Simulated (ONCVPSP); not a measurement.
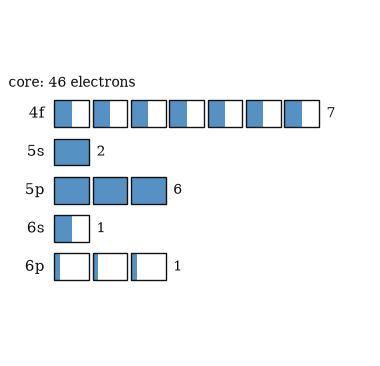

*The valence shells of the reference configuration: a box for each of the 2l + 1 orbitals, shaded by the share of the shell that is filled, with the electron count at the right. The shells are those of the unaltered input.*

Run report: Eu, pseudopotential generation

System: europium (Eu, Z = 63), core [Kr] 4d10, reference valence 4f7 5s2 5p6 6s1 6p1, valence charge 17. (This line and the method describe the unaltered input from which the odd one was made.)
Method: ONCV potential, LDA (Perdew-Zunger), non-relativistic, made with ONCVPSP 4.0.1.

**Input file**
```
# ATOM AND REFERENCE CONFIGURATION
# atsym  z   nc   nv     iexc    psfile
  Eu 63.00    9    5        0      upf
#
#   n    l    f
    1    0    2.00
    2    0    2.00
    2    1    6.00
    3    0    2.00
    3    1    6.00
    3    2   10.00
    4    0    2.00
    4    1    6.00
    4    2   10.00
    4    3    7.00
    5    0    2.00
    5    1    6.00
    6    0    1.00
    6    1    1.00
#
# PSEUDOPOTENTIAL AND OPTIMIZATION
# lmax
    3
#
#   l,   rc,      ep,       ncon, nbas, qcut
    0    2.80    0.00    4    7    3.80
    1    3.10    0.00    4    8    4.60
    2    2.80    0.34    5   10    4.00
    3    1.10    0.00    4    8   15.00
#
# LOCAL POTENTIAL
# lloc, lpopt,  rc(5),   dvloc0
    4    4    0.90    4.00
#
# VANDERBILT-KLEINMAN-BYLANDER PROJECTORs
# l, nproj, debl
    0    2    1.10
    1    3    0.50
    2    1    1.50
    3    2    3.60
#
# MODEL CORE CHARGE
# icmod, fcfact, rcfact
    0    0.00    0.00
#
# LOG DERIVATIVE ANALYSIS
# epsh1, epsh2, depsh
   -3.00    5.00    0.02
#
# OUTPUT GRID
# rlmax, drl
    6.00    0.01
#
# TEST CONFIGURATIONS
# ncnf
    4
# nvcnf
#   n    l    f
    5
    4    3    7.00
    5    0    2.00
    5    1    6.00
    6    0    2.00
    6    1    0.00
#
    5
    4    3    7.00
    5    0    2.00
    5    1    6.00
    6    0    1.00
    6    1    0.00
#
    5
    4    3    7.00
    5    0    2.00
    5    1    6.00
    6    0    0.00
    6    1    0.00
#
    6
    4    3    7.00
    5    0    2.00
    5    1    6.00
    6    0    0.00
    6    1    0.00
    5    2    1.00
#
```

The log's header says scalar-relativistic, as this program prints it for non-relativistic runs too.

Run as:
```bash
oncvpspnr.x < Eu.dat > Eu.out
```

**Output (extracts)**
```
ONCVPSP  (Optimized Norm-Conservinng Vanderbilt PSeudopotential)
scalar-relativistic version 4.0.1

ONCVPSP  (Optimized Norm-Conservinng Vanderbilt PSeudopotential)
scalar-relativistic version 4.0.1 03/01/2019

While it is not required under the terms of the GNU GPL, it is
suggested that you cite D. R. Hamann, Phys. Rev. B 88, 085117 (2013)
in any publication utilizing these pseudopotentials.

test_data: must have iexc <=4, iexc /= 0.
  negative values for libxc
ERROR: test_data found   1 ERROR; stopping
```

**What the run reported**

- outcome: refused by the program
- hardware: 1 CPU thread, shared host

**What went wrong**

This input holds a deliberate fault: iexc set to 0. The generator stopped with the message “test_data: must have iexc <=4, iexc /= 0.”.

Time and hardware: the ONCVPSP run behind this lasted 0.01 s of wall time on one thread (processor not recorded).
